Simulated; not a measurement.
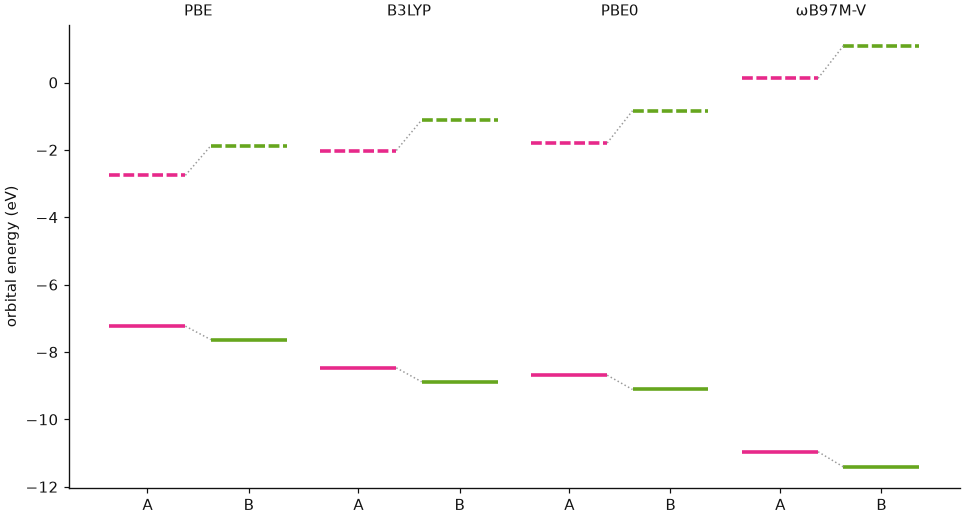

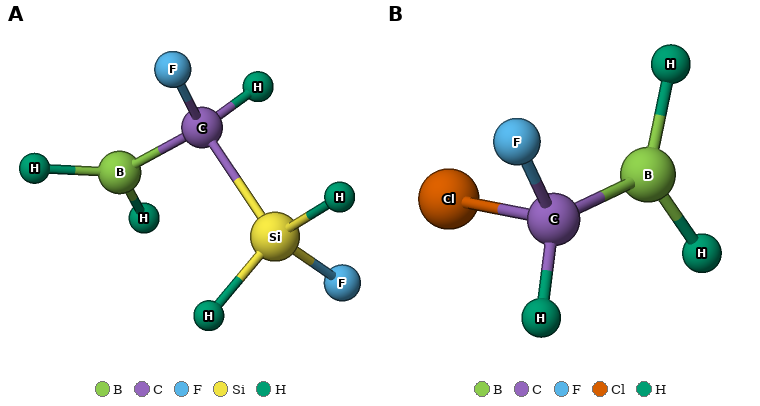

One change: A, CH₅BF₂Si (SMILES B[C@@H](F)[SiH2]F), becomes B, CH₃BClF (SMILES B[C@@H](F)Cl). SiH₂F (bound through Si) on C is replaced by Cl. HOMO (solid) and LUMO (dashed) computed in def2-TZVPP at PBE0-D4/def2-TZVP geometries, both minima by their frequencies, gas phase. Empty levels above zero depend strongly on the basis.

Q: What does the change do to HOMO and LUMO?

A: PBE: the HOMO falls by 0.40 eV, the LUMO rises by 0.87 eV, and the separation goes from 4.48 to 5.75 eV. B3LYP: the HOMO falls by 0.41 eV, the LUMO rises by 0.90 eV, and the separation goes from 6.45 to 7.77 eV. PBE0: the HOMO falls by 0.42 eV, the LUMO rises by 0.96 eV, and the separation goes from 6.89 to 8.27 eV. ωB97M-V: the HOMO falls by 0.45 eV, the LUMO rises by 0.97 eV, and the separation goes from 11.09 to 12.50 eV.

Q: Do the functionals agree on the effect?

A: They agree on the direction for both levels; the HOMO shift lies between −0.45 and −0.40 eV and the LUMO shift between 0.87 and 0.97 eV, while the separations themselves differ by up to 6.8 eV between functionals.

Known limits of this run: one conformer of each flexible molecule.
